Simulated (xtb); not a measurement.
# C3H4FNO (SMILES N#CCOCF) at GFN2-xTB

Aim: the energy change on altering one bond length of C3H4FNO at GFN2-xTB, from 2 runs. 

The calculation is run with xtb 6.7.1 later snapshot.

4 further runs of the same task are left out: 2 that didn't finish, 2 set aside as unsound or not needed.

## (1) The system as given

C3H4FNO has 10 atoms, charge 0, and is taken as a singlet. As SMILES, `N#CCOCF`. The shape was relaxed beforehand at GFN2-xTB. This is one conformer, not always the lowest.

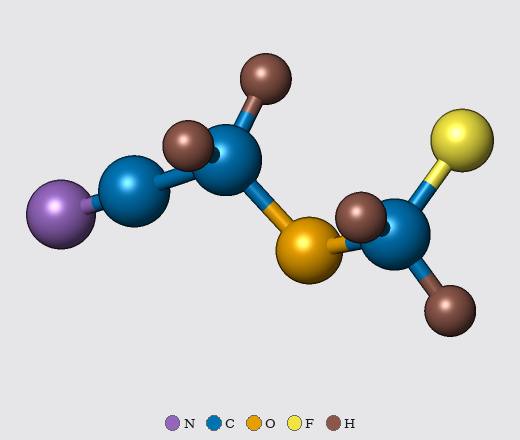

Viewed from a chosen angle; nitrogen purple, carbon blue, oxygen amber, fluorine yellow, hydrogen brown.

## (2) Energy and forces at GFN2-xTB

detailed.inp reads:

```
$chrg 0
$spin 0
$end
```

geom.xyz reads:

```xyz
10
C3H4FNO
N     -1.963740    -1.765720     1.846830
C     -1.435310    -1.041750     1.140850
C     -0.785750    -0.109050     0.243110
O      0.596590    -0.431200     0.147280
C      1.327740     0.460460    -0.581970
F      0.948270     0.455050    -1.904280
H     -0.918050     0.911990     0.637520
H     -1.268140    -0.175950    -0.743880
H      2.373330     0.140500    -0.540050
H      1.208250     1.504570    -0.242530
```

Started as:

```sh
$ xtb geom.xyz --input detailed.inp --grad --gfn 2 --json --parallel 1 > out.txt 2> xtb.err
```

Log:

```text
* xtb version 6.7.1
[...]
          :  # basis functions                  28          :
[...]
          :  # electrons                        34          :
[...]
          :  Hamiltonian                  GFN2-xTB          :
[...]
          :  net charge                          0          :
          :  unpaired electrons                  0          :
[...]
   *** convergence criteria satisfied after 10 iterations ***
[...]
         ::                     SUMMARY                     ::
         :::::::::::::::::::::::::::::::::::::::::::::::::::::
         :: total energy             -20.127443523087 Eh    ::
         :: gradient norm              0.000697732993 Eh/a0 ::
         :: HOMO-LUMO gap              5.722122261665 eV    ::
         ::.................................................::
         :: SCC energy               -20.342116517522 Eh    ::
         :: -> isotropic ES            0.038210163587 Eh    ::
         :: -> anisotropic ES          0.001482247898 Eh    ::
         :: -> anisotropic XC          0.010647090658 Eh    ::
         :: -> dispersion             -0.004619130079 Eh    ::
         :: repulsion energy           0.214672994435 Eh    ::
         :: add. restraining           0.000000000000 Eh    ::
         :: total charge              -0.000000000000 e     ::
         :::::::::::::::::::::::::::::::::::::::::::::::::::::
[...]
        17        2.0000           -0.4500707             -12.2470 (HOMO)
        18                         -0.2397866              -6.5249 (LUMO)
[...]
     #   Z          covCN         q      C6AA      α(0)
     1   7          0.911    -0.185    25.016     7.234
     2   6          1.891     0.121    28.147     8.568
     3   6          3.709     0.090    19.220     6.266
     4   8          1.704    -0.283    18.706     5.839
     5   6          3.518     0.246    17.935     6.248
     6   9          0.783    -0.254    11.812     4.060
     7   1          0.923     0.065     2.145     2.291
     8   1          0.923     0.082     1.958     2.188
     9   1          0.924     0.079     1.992     2.207
    10   1          0.923     0.041     2.440     2.443
[...]
     #   Z sym  total        # sym  WBO       # sym  WBO       # sym  WBO
 ---------------------------------------------------------------------------
     1   7      3.019 --     2      2.882
     2   6      3.949 --     1      2.882     3      1.032
     3   6      3.947 --     2      1.032     4      0.956     7      0.940
                             8      0.940
     4   8      2.124 --     5      1.037     3      0.956
     5   6      3.890 --     4      1.037     9      0.957    10      0.954
                             6      0.921
     6   9      1.007 --     5      0.921
     7   1      0.996 --     3      0.940
     8   1      0.993 --     3      0.940
     9   1      0.992 --     5      0.957
    10   1      0.998 --     5      0.954
 ---------------------------------------------------------------------------
[...]
molecular dipole:
                 x           y           z       tot (Debye)
 q only:        0.206       0.809       0.084
   full:        0.462       1.290      -0.198       3.520
molecular quadrupole (traceless):
[...]
          | TOTAL ENERGY              -20.127443523087 Eh   |
          | GRADIENT NORM               0.000697732993 Eh/α |
          | HOMO-LUMO GAP               5.722122261665 eV   |
           -------------------------------------------------
[...]
```

Standard error:

```text
normal termination of xtb
```

It took 0.037 s on 1 thread of Arm Neoverse N1, shared host.

## (3) The distorted shape

.CHRG reads:

```
0
```

.UHF reads:

```
0
```

coord reads:

```
$coord angs
    -2.0016930    -1.7662610     1.7145760  N
    -1.4732630    -1.0422910     1.0085960  C
    -0.8237030    -0.1095910     0.1108560  C
     0.5586370    -0.4317410     0.0150260  O
     1.2897870     0.4599190    -0.7142240  C
     0.9482700     0.4550500    -1.9042800  F
    -0.9560030     0.9114490     0.5052660  H
    -1.3060930    -0.1764910    -0.8761340  H
     2.3353770     0.1399590    -0.6723040  H
     1.1702970     1.5040290    -0.3747840  H
$end
```

Started as:

```sh
$ xtb coord --grad --json --norestart > run.log
```

Log (excerpt; [...] marks lines left out):

```text
* xtb version 6.7.1
[...]
          :  # basis functions                  28          :
[...]
          :  # electrons                        34          :
[...]
          :  Hamiltonian                  GFN2-xTB          :
[...]
          :  net charge                          0          :
          :  unpaired electrons                  0          :
[...]
   *** convergence criteria satisfied after 10 iterations ***
[...]
         ::                     SUMMARY                     ::
         :::::::::::::::::::::::::::::::::::::::::::::::::::::
         :: total energy             -20.113085305356 Eh    ::
         :: gradient norm              0.163182174657 Eh/a0 ::
         :: HOMO-LUMO gap              5.723003715982 eV    ::
         ::.................................................::
         :: SCC energy               -20.345177708170 Eh    ::
         :: -> isotropic ES            0.035706169819 Eh    ::
         :: -> anisotropic ES          0.001285017972 Eh    ::
         :: -> anisotropic XC          0.006388461290 Eh    ::
         :: -> dispersion             -0.004686609454 Eh    ::
         :: repulsion energy           0.232092402814 Eh    ::
         :: add. restraining           0.000000000000 Eh    ::
         :: total charge               0.000000000000 e     ::
         :::::::::::::::::::::::::::::::::::::::::::::::::::::
[...]
        17        2.0000           -0.4476638             -12.1816 (HOMO)
        18                         -0.2373472              -6.4585 (LUMO)
[...]
molecular dipole:
                 x           y           z       tot (Debye)
 q only:        0.188       0.823      -0.134
   full:        0.436       1.308      -0.451       3.688
molecular quadrupole (traceless):
[...]
          | TOTAL ENERGY              -20.113085305356 Eh   |
          | GRADIENT NORM               0.163182174657 Eh/α |
          | HOMO-LUMO GAP               5.723003715982 eV   |
           -------------------------------------------------
[...]
```

Standard error:

```text
normal termination of xtb
```

Run time: 0.035 s. Hardware: 1 thread of Arm Neoverse N1, shared host.

## (4) Outcome

Level: GFN2-xTB.

| quantity | value |
| --- | --- |
| first shape: total energy | -20.12744 Eh |
| first shape: dipole moment | 3.52 D |
| first shape: HOMO energy | -12.25 eV |
| first shape: LUMO energy | -6.52 eV |
| first shape: HOMO–LUMO gap | 5.72 eV |
| first shape: dispersion energy | -12.13 kJ/mol |
| first shape: largest force on an atom | 0.021 eV/Å |
| first shape: mean polarisability (D4 model) | 47.3 bohr³ |
| distorted shape: total energy | -20.11309 Eh |
| distorted shape: dipole moment | 3.69 D |
| distorted shape: HOMO energy | -12.18 eV |
| distorted shape: LUMO energy | -6.46 eV |
| distorted shape: HOMO–LUMO gap | 5.72 eV |
| distorted shape: dispersion energy | -12.30 kJ/mol |
| distorted shape: largest force on an atom | 6.653 eV/Å |
| distorted shape: mean polarisability (D4 model) | 47.6 bohr³ |
| energy change with the C5–F6 bond shortened from 1.376 to 1.238 Å | 0.391 eV |

**Reading.** With the C5–F6 bond shortened from 1.376 to 1.238 Å the energy rises by 0.39 eV (37.7 kJ/mol). Mulliken charges (distorted shape) run from -0.31 on O4 to +0.27 on C5.
